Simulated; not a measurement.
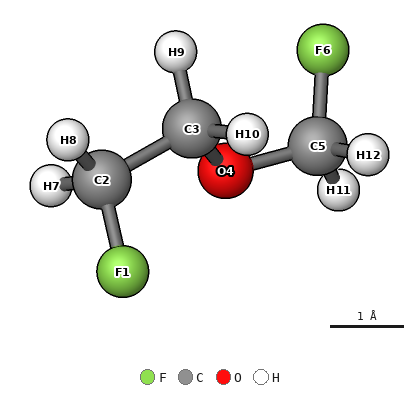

Fig. 1: The structure (ball-and-stick view, seen at a tilt; atoms are numbered from 1 in the order of the input). Bond lengths as drawn: C–C 1.50 Å, C–F 1.38 Å, C–H 1.09 to 1.10 Å and C–O 1.36 to 1.41 Å.

Run report: C$_{3}$H$_{6}$F$_{2}$O, single-point calculation

The run: single-point calculation of C$_{3}$H$_{6}$F$_{2}$O, SMILES FCCOCF. Method and program: RKS TPSS/ANO-RCC-VTZP.

The geometry comes from this level: PBE0-D4/def2-TZVP.

**Input**
```yaml
crystal:
  periodic: [false, false, false]
  atoms:
    - {symbol: F, position_ang: [0.955872, -1.833914, -1.314185]}
    - {symbol: C, position_ang: [0.017848, -1.756801, -0.305485]}
    - {symbol: C, position_ang: [0.086461, -0.427371, 0.382216]}
    - {symbol: O, position_ang: [-0.402988, 0.569507, -0.492412]}
    - {symbol: C, position_ang: [-0.119667, 1.846482, -0.108679]}
    - {symbol: F, position_ang: [-0.834035, 2.198885, 1.022203]}
    - {symbol: H, position_ang: [-0.970383, -1.907663, -0.748940]}
    - {symbol: H, position_ang: [0.222068, -2.556521, 0.412984]}
    - {symbol: H, position_ang: [-0.517635, -0.465237, 1.296531]}
    - {symbol: H, position_ang: [1.125152, -0.207038, 0.663804]}
    - {symbol: H, position_ang: [-0.427132, 2.509696, -0.918425]}
    - {symbol: H, position_ang: [0.941439, 1.974875, 0.144588]}
basis:
  gaussian: {orbitals: ANO-RCC-VTZP, final_grid: {core_spheres: 5, valence_spheres: 4, degree: 11}}
hamiltonian: {xc: {name: TPSS}}
```

Launched with:
```bash
dft run in.yaml --threads 4 --pin off --events-out ev --progress --plain --max-ram 10444MiB
```

**Output**
```
Error: YAML parse error: error: line 18 column 19: hamiltonian.xc: no functional is named "TPSS"; the names, which are not case-sensitive, are SVWN5, SPW92, PBE, PBE0, PBEsol, revPBE, revPBE0, RPBE, rPW86-PBE, HSE06, wPBEh, LC-wPBE, HISS, HF, BLYP, B3LYP, B3LYP5, BHLYP, CAM-B3LYP, r2SCAN, r2SCANh, r2SCAN0, r2SCAN50, B97, wB97, wB97X, wB97X-V, B97M-V, wB97M-V, B2PLYP, B2GP-PLYP, PBE0-DH, PBE-QIDH
  --> <input>:18:19
   |
16 | basis:
17 |   gaussian: {orbitals: ANO-RCC-VTZP, final_grid: {core_spheres: 5, valence_spheres:…
18 | hamiltonian: {xc: {name: TPSS}}
   |                   ^ hamiltonian.xc: no functional is named "TPSS"; the names, which are not case-sensitive, are SVWN5, SPW92, PBE, PBE0, PBEsol, revPBE, revPBE0, RPBE, rPW86-PBE, HSE06, wPBEh, LC-wPBE, HISS, HF, BLYP, B3LYP, B3LYP5, BHLYP, CAM-B3LYP, r2SCAN, r2SCANh, r2SCAN0, r2SCAN50, B97, wB97, wB97X, wB97X-V, B97M-V, wB97M-V, B2PLYP, B2GP-PLYP, PBE0-DH, PBE-QIDH
```

**Outcome**

```json
{"quantity": "outcome", "value": "refused by the program"}
{"quantity": "hardware", "value": "4 threads of Intel Xeon, 31 GiB of memory available, shared host"}
```

This input holds a deliberate fault: method. The program refused the input: “YAML parse error: error: line 18 column 19: hamiltonian.xc: no functional is named "TPSS" …”

Time and hardware: the run behind this (12 atoms in its input) lasted 0.05 s of wall time on 4 threads of Intel Xeon Platinum 8488C. The machine was shared, so the time is rough. The program was a development build.
